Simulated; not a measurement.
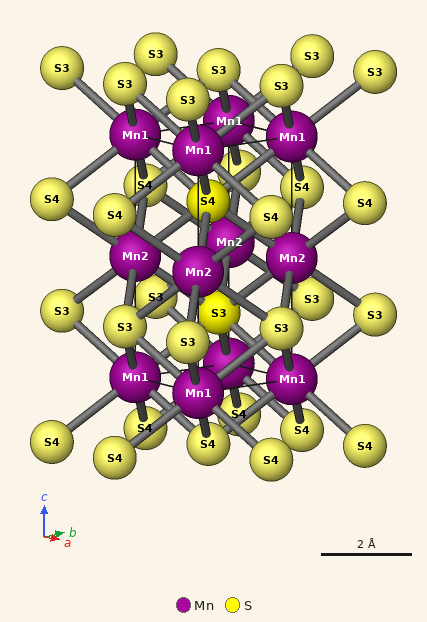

The structure as given in the input (ball-and-stick view of the cell of the calculation, seen slightly off an axis; neighbours outside the cell are drawn fainter; atoms are numbered from 1 in the order of the input). Near neighbours in the crystal (not all of them lie inside the picture): Mn has 6 S at 2.46 Å; S has 6 Mn at 2.46 Å.

Run report: MnS, single-point calculation

MnS (P6₃/mmc, 4 atoms in the cell), computed with DFT PBE, scalar-relativistic, plane waves, PAW, spin-polarised.

The structure was built on a prototype by a generator; it need not be a known phase. Figures and captions count atoms from 1; the log counts them from 0 in places.

What the program printed:
```
Engine: dft, aarch64-unknown-linux-gnu
Pseudopotentials: kind: paw
Pseudopotential: Mn, paw, valence charge 15, recommended cutoff 420 eV (normal), Mn.paw
Pseudopotential: S, paw, valence charge 6, recommended cutoff 420 eV (normal), S.paw
Functional definition: PBE
  parameter kappa = 0.804
  parameter beta = 0.06672455060314922
  exchange = pbe_x(kappa = kappa, mu = beta*pi^2/3)
  correlation = pbe_c(beta = beta)
Crystal: 4 atoms, lattice volume = 59.322 Å³
Basis set: ecut = 420 eV, 1129 PW (Γ), exchange–correlation on 48×48×80 points (8 copies of the dense FFT grid, shifted against one another)
Bands: 31, of which v1, the nominal top of the filled ones, is band 21 counted from 1 (20 counted from 0)
Symmetry: 24 space group operations
Space group: P63/mmc (ITA 194), of the structure as read, at distance tolerance 3.9e-5 Å
Magnetic group: BNS 194.263 (UNI 1493), of the structure as read, at distance tolerance 3.9e-5 Å
k-points: 21 of 144
Non-local potential: Mn, projectors of the file, l = 0: 3, l = 1: 2, l = 2: 3, l = 3: 1
Non-local potential: S, projectors of the file, l = 0: 2, l = 1: 2, l = 2: 2
PAW form: soft (Blöchl's): semilocal exchange-correlation on the pseudo side does not see the compensation charge
PAW one-centre angular grid: Mn, 590 points (default); XC on 64 Gauss nodes
PAW one-centre angular grid: S, 110 points (default); XC on 64 Gauss nodes
Initial density: superposition of atomic densities (chi_scale 0.1, normalization cell, long waves kept (reshape's long-wave potential 0.00 eV rms))
Starting moments: Σ|m| = 9 μB on 2 of 4 sites
Initial wavefunctions: pseudopotential atomic-orbital guess
Functional: x = pbe(κ = 0.804, μ = 0.2195149727645171), c = pbe(β = 0.06672455060314922)
SCF iter   1: F=—  HF=-9606.183138 eV  |F-HF|=—  |Δ(HF+E_count)|=         —  Δρ=1.34e-1 (↑4.42e-2 ↓1.34e-1)  dr2=1.88e1  dr2_m=1.52e0  M=6.572 μB ∫|m|=6.720 μB  β_m=0.30  ethr=3.10e-3  ⟨swp⟩=5.5  Hψ=5044  notcnv=0
preconditioner: auto → Kerker (q_TF=auto, 2.576 Å⁻¹)  [metal: Δε(μ)=0.039 eV  Ē_g=9.102 eV  σ=0.100 eV  W_gap=0.22  n_scr=22 (ndim 8)  ℏωp=24.6 eV  f_vac=0.000  D(μ)=3.59/eV (n_scr^D=34)]
spin=Collinear: Kerker preconditioning applied to the charge; magnetization (m = ρ↑ − ρ↓) channel mixes plain (no charge-response kernel on spin).
SCF iter   2: F=—  HF=-9603.612953 eV  |F-HF|=—  |Δ(HF+E_count)|=    2.57e0  Δρ=4.00e-2 (↑2.85e-2 ↓4.00e-2)  dr2=7.25e-1  dr2_m=5.32e-1  M=7.760 μB ∫|m|=7.768 μB  β_m=0.30  ethr=3.10e-3  ⟨swp⟩=3.0  Hψ=3004  notcnv=0  defer=115
Mixer restart at iter 2: flushing history
spin-set hold released at iteration 2 (the charge has settled, or the pull on large starting moments outlasts its swing): the magnetisation degrees of freedom join the quasi-Newton model from the next iteration; the mixer history was flushed
SCF iter   3: F=—  HF=-9603.556121 eV  |F-HF|=—  |Δ(HF+E_count)|=   5.68e-2  Δρ=2.95e-2 (↑2.43e-2 ↓2.95e-2)  dr2=4.02e-1  dr2_m=3.26e-1  M=7.698 μB ∫|m|=7.708 μB  β_m=0.65  ethr=1.73e-3  ⟨swp⟩=2.0  Hψ=1908  notcnv=0  defer=104
SCF iter   4: F=—  HF=-9603.541727 eV  |F-HF|=—  |Δ(HF+E_count)|=   1.44e-2  Δρ=7.48e-3 (↑6.06e-3 ↓7.48e-3)  dr2=2.20e-2  dr2_m=2.16e-2  M=7.295 μB ∫|m|=7.324 μB  β_m=0.77  ethr=9.58e-4  ⟨swp⟩=3.1  Hψ=2211  notcnv=0  defer=104
SCF iter   5: F=—  HF=-9603.551604 eV  |F-HF|=—  |Δ(HF+E_count)|=   9.88e-3  Δρ=7.16e-3 (↑7.16e-3 ↓2.12e-3)  dr2=2.48e-2  dr2_m=7.29e-3  M=7.144 μB ∫|m|=7.179 μB  β_m=0.79  ethr=5.25e-5  ⟨swp⟩=2.0  Hψ=2465  notcnv=0  defer=107
SCF iter   6: F=—  HF=-9603.551770 eV  |F-HF|=—  |Δ(HF+E_count)|=   1.66e-4  Δρ=2.98e-3 (↑2.98e-3 ↓2.04e-3)  dr2=9.89e-3  dr2_m=4.37e-4  M=7.018 μB ∫|m|=7.060 μB  β_m=0.83  ethr=5.25e-5  ⟨swp⟩=2.0  Hψ=2274  notcnv=0  defer=107
SCF iter   7: F=—  HF=-9603.551703 eV  |F-HF|=—  |Δ(HF+E_count)|=   6.61e-5  Δρ=1.24e-3 (↑7.84e-4 ↓1.24e-3)  dr2=1.71e-3  dr2_m=9.34e-5  M=7.033 μB ∫|m|=7.074 μB  β_m=0.91  ethr=2.35e-5  ⟨swp⟩=2.3  Hψ=1824  notcnv=0  defer=107
SCF iter   8: F=—  HF=-9603.551677 eV  |F-HF|=—  |Δ(HF+E_count)|=   2.63e-5  Δρ=1.32e-4 (↑7.62e-5 ↓1.32e-4)  dr2=2.67e-5  dr2_m=1.27e-6  M=7.026 μB ∫|m|=7.066 μB  β_m=0.96  ethr=4.06e-6  ⟨swp⟩=2.2  Hψ=1544  notcnv=0  defer=107
SCF iter   9: F=—  HF=-9603.551676 eV  |F-HF|=—  |Δ(HF+E_count)|=   1.58e-6  Δρ=5.97e-5 (↑5.97e-5 ↓3.09e-5)  dr2=3.05e-6  dr2_m=4.83e-7  M=7.026 μB ∫|m|=7.066 μB  β_m=0.98  ethr=6.36e-8  ⟨swp⟩=2.3  Hψ=1747  notcnv=0  defer=107
SCF iter  10: F=—  HF=-9603.551675 eV  |F-HF|=—  |Δ(HF+E_count)|=   3.01e-7  Δρ=2.90e-5 (↑1.61e-5 ↓2.90e-5)  dr2=2.60e-7  dr2_m=2.38e-7  M=7.026 μB ∫|m|=7.066 μB  β_m=0.99  ethr=7.25e-9  ⟨swp⟩=2.3  Hψ=1741  notcnv=0  defer=107
SCF iter  11: F=-9603.551675 eV  HF=-9603.551675 eV  |F-HF|=9.98e-9  |Δ(HF+E_count)|=   6.45e-8  Δρ=2.60e-6 (↑2.60e-6 ↓2.23e-6)  dr2=9.84e-9  dr2_m=3.65e-10  M=7.026 μB ∫|m|=7.065 μB  ethr=2.38e-10  ⟨swp⟩=9.5  Hψ=5820  notcnv=0
SCF 1 converged in 11 iterations: F = -9603.551675 eV  dr2 = 9.84e-9
  greatest PAW one-centre occupation: 1.002 electrons in one spin orbital (limit 2), on the Mn atom at site 1 (counted from 0), in its partial waves of l = 1
```

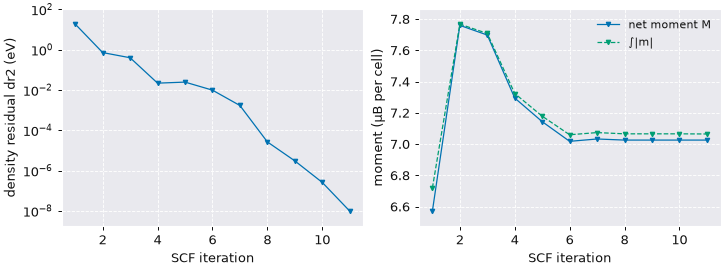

Convergence of the self-consistent field: density residual dr2 and magnetic moment against the SCF iteration. The residual falls almost steadily, with no more than small rises. The net moment goes from 6.6 to 7.0 μB per cell.

```
SCF converged after 11 iterations
Magnetization: 7.0255 μB (24.5128 up, 17.4872 down)
Absolute magnetization: 7.0654 μB (∫|ρ↑−ρ↓|, with the PAW one-centre terms)
Spin contamination: 0.1097 ħ² per cell (⟨S²⟩ above its minimum at these occupations)
Per-site moments (μB) at R_I (Å): [(3.228317484238269, 1.0140700753995782), (3.2283174842382674, 1.0140700753995782), (0.04173920188146271, 1.0140700753995782), (0.041739201881463114, 1.0140700753995782)]
Free energy (F): -9603.551675 eV
Harris-Foulkes:  -9603.551675 eV  (|F-HF|=9.98e-9)
Internal energy: -9603.535892 eV  (E = F + TS)
E sigma→0 (E₀):  -9603.543784 eV
Entropy (-TS):   -0.015783 eV (-3.946 meV/atom)
Fermi energy:    12.988153 eV
--- Per-component energies (eV) ---
  E_band       = -489.245153
  E_kinetic    = 824.999822
  E_local      = -4671.964300  (includes V_loc(G=0)·N_el)
  E_nonlocal   = 553.405274
  E_hartree    = 1945.552486
  E_xc         = -420.966986
  E_vxc        = -465.258328  (∫ρ·V_xc dr)
  E_paw        = -3809.870555  (= ΣΔE_a)
  E_vpaw       = -621.529988  (= ΣTr[D̂ρ^β])
  E_aug_tail   = -0.000016  (compensation charges beyond the density's cutoff)
  E_ewald      = -4024.691615
  E_smearing   = -0.015783  (= −TS)
  E_closure    = -0.000000  (closes the sum)
  Σ components = -9603.551675   (vs F -9603.551675, Δ=0.00e0)
--- Forces (eV/Å), atoms counted from 1 ---
  atom   1  Mn     0.00000000    -0.00000000    -0.00000000
  atom   2  Mn     0.00000000     0.00000000     0.00000000
  atom   3  S      0.00000000     0.00000000     0.00000000
  atom   4  S     -0.00000000    -0.00000000     0.00000000
  max |Σ_I F_I| component: 9.25e-18 eV/Å
--- Stress (GPa, compression-positive) ---
        1.177314       0.000000       0.000000
       -0.000000       1.177314       0.000000
        0.000000       0.000000       3.908761
  P = ⅓ Tr σ = 2.0878 GPa (20.878 kbar)
--- Band table (eV; the first three rows and the last of 42) ---
  k-point 0 ↑: bands = ["-68.2479", "-68.2333", "-37.0918", "-37.0918", "-37.0769", "-37.0769", "-36.9280", "-36.7790", "-2.8571", "-0.8440", "4.9886", "7.3969", "7.3969", "9.0867", "9.7388", "9.7388", "9.9326", "9.9326", "10.6910", "10.6910", "11.0493", "11.0493", "11.2218", "12.4406", "14.1668", "14.1668", "15.7775", "16.2691", "18.9729", "18.9729", "22.5566"]
  k-point 1 ↑: bands = ["-68.2458", "-68.2355", "-37.0896", "-37.0896", "-37.0791", "-37.0791", "-36.9063", "-36.8010", "-2.6391", "-1.2607", "5.7352", "7.6029", "7.6029", "8.8682", "9.1222", "9.1222", "9.8697", "9.8697", "10.5770", "10.5770", "10.6544", "11.8809", "11.9163", "11.9163", "13.8906", "13.8906", "16.4049", "17.1694", "19.1789", "19.1789", "21.1270"]
  k-point 2 ↑: bands = ["-68.2406", "-68.2406", "-37.0843", "-37.0843", "-37.0843", "-37.0843", "-36.8538", "-36.8538", "-2.0370", "-2.0370", "7.4056", "7.4056", "8.2020", "8.2020", "8.2020", "8.2020", "10.2068", "10.2068", "10.2068", "10.2068", "10.9400", "10.9400", "13.0826", "13.0826", "13.0826", "13.0826", "17.5208", "17.5208", "19.8525", "19.8525", "19.8525"]
  k-point 20 ↓: bands = ["-64.6332", "-64.6332", "-33.5041", "-33.5041", "-33.5037", "-33.5037", "-33.4349", "-33.4349", "-0.7678", "-0.7678", "6.5148", "6.5148", "7.0604", "7.0604", "8.9581", "8.9581", "13.2355", "13.2355", "13.4022", "13.4022", "14.1955", "14.1955", "14.2519", "14.2519", "16.1848", "16.1848", "18.5209", "18.5209", "19.4222", "19.4222", "21.9432"]
--- Löwdin populations: 4 sites ---
  site symbol       q [e]    m [muB]
     0     Mn     14.2755     3.4310
     1     Mn     14.2755     3.4310
     2      S      6.5294     0.0789
     3      S      6.5294     0.0789
  spilling = 0.009292 (of n_electrons = 42.000000)
```

File populations.tsv:
```
# site	symbol	l	j	q_up	q_dn
# orbitals = lowdin
# n_electrons = 42.000000
# spilling = 0.009292
0	Mn	0_3S	-	0.999589	0.999649
0	Mn	0_4S	-	0.279187	0.232571
0	Mn	1_3P	-	2.999194	2.998523
0	Mn	2_3D	-	4.575298	1.191488
1	Mn	0_3S	-	0.999589	0.999649
1	Mn	0_4S	-	0.279187	0.232571
1	Mn	1_3P	-	2.999194	2.998523
1	Mn	2_3D	-	4.575298	1.191488
2	S	0_3S	-	0.921139	0.869539
2	S	1_3P	-	2.383005	2.355682
3	S	0_3S	-	0.921139	0.869539
3	S	1_3P	-	2.383005	2.355682
```

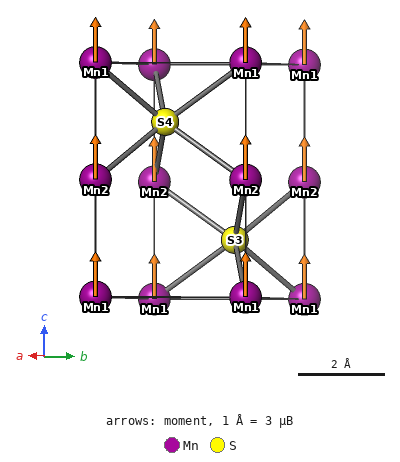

Magnetic moments of the sites as orange arrows (ball-and-stick view of the cell of the calculation, seen at an oblique angle; atoms are numbered from 1 in the order of the input); small moments hardly show. The run is collinear, so the axis drawn is arbitrary. Site moments: Mn1, Mn2 (3.23 μB). They are counted near the atoms and needn't add up to the moment of the cell.

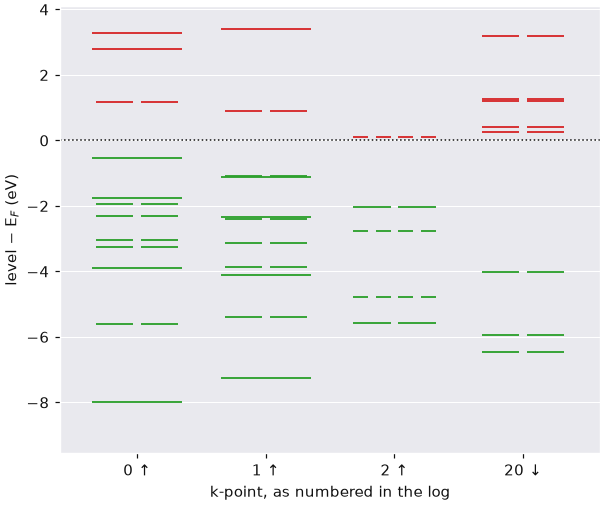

Kohn–Sham levels near the Fermi level (dotted) at the few k-points that the log prints; levels within 0.02 eV of each other stand side by side. The system is metallic on the full mesh.

This output came from the following input.

Input file:
```yaml
crystal:
  lattice:
    - [3.5354968397, 0.0, 0.0]
    - [-1.7677484198, 3.0618300782, 0.0]
    - [0.0, 0.0, 5.4800201015]
  atoms:
    - { symbol: Mn, position: [0.0, 0.0, 0.0], spin: 4.5 }
    - { symbol: Mn, position: [0.0, 0.0, 0.5], spin: 4.5 }
    - { symbol: S, position: [0.3333333333, 0.6666666667, 0.25] }
    - { symbol: S, position: [0.6666666667, 0.3333333333, 0.75] }
basis:
  ecutwfc: 420
kpoints:
  mp_grid: { grid: [6, 6, 4] }
hamiltonian:
  xc: pbe
scf:
  occupations: { method: gaussian, width: 0.1 }
  lower_state_search: "off"
output:
  forces: true
  stress: true
  eigenvalues: true
  populations: true
magnetization:
  spin_polarized: true
```

Launch command:
```bash
dft run input.yaml --threads 1 --pin off --max-ram 2560MiB --backend cpu --events-out ev --progress --plain --runs-dir out
```

Results in brief:

| quantity | value |
| --- | --- |
| outcome | converged |
| space group (tolerance 0.01 Å) | P6₃/mmc (194) |
| electrons treated | 42 |
| free energy | −9603.5517 eV |
| Fermi energy | 12.988 eV |
| gap on the k-point mesh | none (metallic) |
| net moment of the cell | 7.03 μB |
| integrated absolute moment | 7.07 μB |
| pressure | 2.09 GPa |
| largest force (length of the vector) | under 0.001 eV/Å |
| hardware | 1 thread of Arm Neoverse V2, 24 GiB of memory available, shared host |
| wall time | 5.7 s |
| peak memory | 0.35 GiB |
